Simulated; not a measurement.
## Cu3SeI: 5 runs along one coordinate

System: Cu3SeI (5 atoms in the cell).
Method: DFT PBEsol, scalar-relativistic, plane waves, PAW, no spin polarisation.

The 5 runs differ only in the geometry, by an even scaling of the cell at fixed fractional positions.

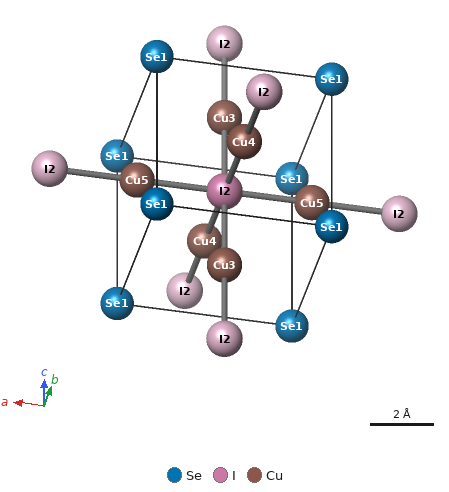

Figure 1. The structure of run 3 (ball-and-stick view of the cell of the calculation, seen at an oblique angle; neighbours outside the cell are drawn fainter; atoms are numbered from 1 in the order of the input).

**Input of run 3**
```yaml
crystal:
  lattice:
    - [5.7104097149, 0.0, 0.0]
    - [0.0, 5.7104097149, 0.0]
    - [0.0, 0.0, 5.7104097149]
  atoms:
    - { symbol: Se, position: [0.0, 0.0, 0.0] }
    - { symbol: I, position: [0.5, 0.5, 0.5] }
    - { symbol: Cu, position: [0.5, 0.5, 0.0] }
    - { symbol: Cu, position: [0.5, 0.0, 0.5] }
    - { symbol: Cu, position: [0.0, 0.5, 0.5] }
basis:
  ecutwfc: 420
kpoints:
  mp_grid: { grid: [4, 4, 4] }
hamiltonian:
  xc: pbesol
scf:
  occupations: { method: gaussian, width: 0.05 }
output:
  forces: true
  stress: true
  eigenvalues: true
```

Command:
```bash
dft run input.yaml --threads 1 --pin off --max-ram 1228MiB --backend cpu --events-out ev --progress --plain --runs-dir out
```

Run 4 differs from it as follows:
```diff
-    - [5.7104097149, 0.0, 0.0]
-    - [0.0, 5.7104097149, 0.0]
-    - [0.0, 0.0, 5.7104097149]
+    - [5.8275701812, 0.0, 0.0]
+    - [0.0, 5.8275701812, 0.0]
+    - [0.0, 0.0, 5.8275701812]
```

**Results, with one run withheld**

```tsv
run	volume per atom (Å³)	free energy per atom, from the lowest run given (meV)	pressure (GPa)
1	32.667	0.00	−7.89
2	34.925	110.49	−7.76
3	37.242	220.72	−7.47
4	39.582	?	?
5	41.917	427.52	−6.69
```

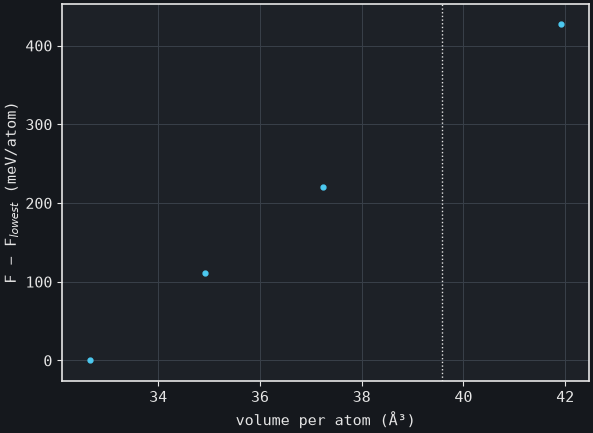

Figure 2. Free energy per atom of the runs given; the dotted line marks run 4.

Fit the runs given and predict run 4.

A quadratic polynomial in V^(−2/3) (the Birch–Murnaghan form), fitted to the 4 runs given, misses them by at most 0.33 meV per atom. With x = V^(−2/3) − 0.09100 Å⁻², it reads F = 182.46 − 28240 x + 2.3573e+05 x² (meV per atom). At run 4 it gives 326.51 meV per atom, and the run itself gives 327.08. The slope of the fit gives a pressure −dF/dV of −7.10 GPa there, and the run prints −7.09 GPa. The fit has no minimum inside this range. So low a polynomial doesn't follow these energies more closely.

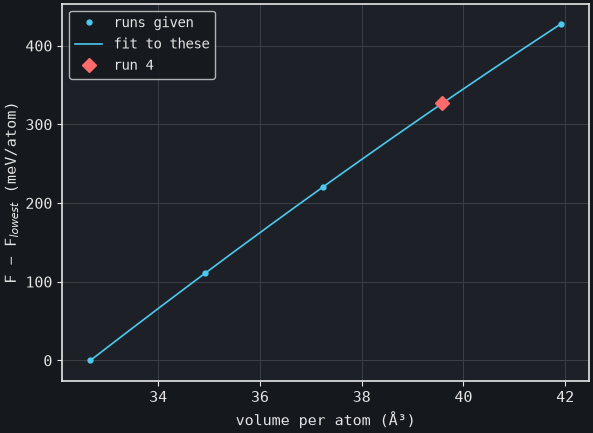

Figure 3. The fit and the withheld run.

**Output, shortened to warnings, some set-up lines, iterations and results (run 4)**
```
Basis set: ecut = 420 eV, 3887 PW (Γ), exchange–correlation on 80×80×80 points (8 copies of the dense FFT grid, shifted against one another)
Symmetry: 48 space group operations
k-points: 10 of 64
Initial density: superposition of atomic densities (neutral atoms: chi_scale 0, normalization atom), corrected by the library's trained network
[...]
SCF iter   1: F=—  HF=-32614.611006 eV  |F-HF|=—  |Δ(HF+E_count)|=         —  Δρ=4.36e-3  dr2=3.36e-2  ethr=1.77e-3  ⟨swp⟩=7.9  Hψ=2277  notcnv=0  defer=2
SCF iter   2: F=—  HF=-32614.625327 eV  |F-HF|=—  |Δ(HF+E_count)|=   1.43e-2  Δρ=6.54e-3  dr2=6.29e-2  ethr=3.73e-5  ⟨swp⟩=3.1  Hψ=1183  notcnv=0  defer=28
SCF iter   3: F=—  HF=-32614.607286 eV  |F-HF|=—  |Δ(HF+E_count)|=   1.80e-2  Δρ=1.44e-3  dr2=3.33e-3  ethr=3.73e-5  ⟨swp⟩=2.4  Hψ=1006  notcnv=0  defer=28
SCF iter   4: F=—  HF=-32614.607272 eV  |F-HF|=—  |Δ(HF+E_count)|=   1.36e-5  Δρ=1.22e-3  dr2=3.38e-3  ethr=3.70e-6  ⟨swp⟩=2.0  Hψ=961  notcnv=0  defer=28
SCF iter   5: F=—  HF=-32614.606526 eV  |F-HF|=—  |Δ(HF+E_count)|=   7.46e-4  Δρ=4.09e-4  dr2=2.27e-4  ethr=3.70e-6  ⟨swp⟩=2.3  Hψ=793  notcnv=0  defer=28
SCF iter   6: F=—  HF=-32614.606500 eV  |F-HF|=—  |Δ(HF+E_count)|=   2.62e-5  Δρ=1.41e-4  dr2=2.66e-5  ethr=2.53e-7  ⟨swp⟩=2.0  Hψ=675  notcnv=0  defer=28
SCF iter   7: F=—  HF=-32614.606480 eV  |F-HF|=—  |Δ(HF+E_count)|=   1.97e-5  Δρ=2.71e-5  dr2=1.54e-6  ethr=2.96e-8  ⟨swp⟩=2.0  Hψ=793  notcnv=0  defer=28
SCF iter   8: F=-32614.606480 eV  HF=-32614.606480 eV  |F-HF|=7.64e-10  |Δ(HF+E_count)|=   1.88e-7  Δρ=2.78e-6  dr2=1.77e-8  ethr=1.11e-10  ⟨swp⟩=9.1  Hψ=2807  notcnv=0
SCF 1 converged in 8 iterations: F = -32614.606480 eV  dr2 = 1.77e-8
SCF converged after 8 iterations
Free energy (F): -32614.606480 eV
Harris-Foulkes:  -32614.606480 eV  (|F-HF|=7.64e-10)
Internal energy: -32614.602327 eV  (E = F + TS)
E sigma→0 (E₀):  -32614.604404 eV
Entropy (-TS):   -0.004152 eV (-0.830 meV/atom)
Fermi energy:    2.878747 eV
--- Per-component energies (eV) ---
  E_band       = -2687.062435
  E_kinetic    = 1196.967129
  E_local      = -23777.061174  (includes V_loc(G=0)·N_el)
  E_nonlocal   = 563.767817
  E_hartree    = 10768.319971
  E_xc         = -475.039281
  E_vxc        = -542.532949  (∫ρ·V_xc dr)
  E_paw        = -11546.539631  (= ΣΔE_a)
  E_vpaw       = -1664.839271  (= ΣTr[D̂ρ^β])
  E_aug_tail   = 0.000091  (compensation charges beyond the density's cutoff)
  E_ewald      = -9347.056448
  E_core_change = 2.039199  (= ΣΔE_core)
  E_smearing   = -0.004152  (= −TS)
  E_closure    = 0.000000  (closes the sum)
  Σ components = -32614.606480   (vs F -32614.606480, Δ=0.00e0)
--- Forces (eV/Å), atoms counted from 1 ---
  atom   1  Se    -0.00000000     0.00000000     0.00000000
  atom   2  I      0.00000000    -0.00000000     0.00000000
  atom   3  Cu    -0.00000000    -0.00000000     0.00000000
  atom   4  Cu    -0.00000000    -0.00000000    -0.00000000
  atom   5  Cu     0.00000000    -0.00000000     0.00000000
  max |Σ_I F_I| component: 2.07e-28 eV/Å
--- Stress (GPa, compression-positive) ---
       -7.093091      -0.000000       0.000000
        0.000000      -7.093091       0.000000
        0.000000       0.000000      -7.093091
  P = ⅓ Tr σ = -7.0931 GPa (-70.931 kbar)
```

Run times: 5 timed runs behind this (PBEsol single point; inputs of 5 atoms) took 12 to 15 s of wall time each (median 14 s), on one thread (processor not recorded). The program was a development build.
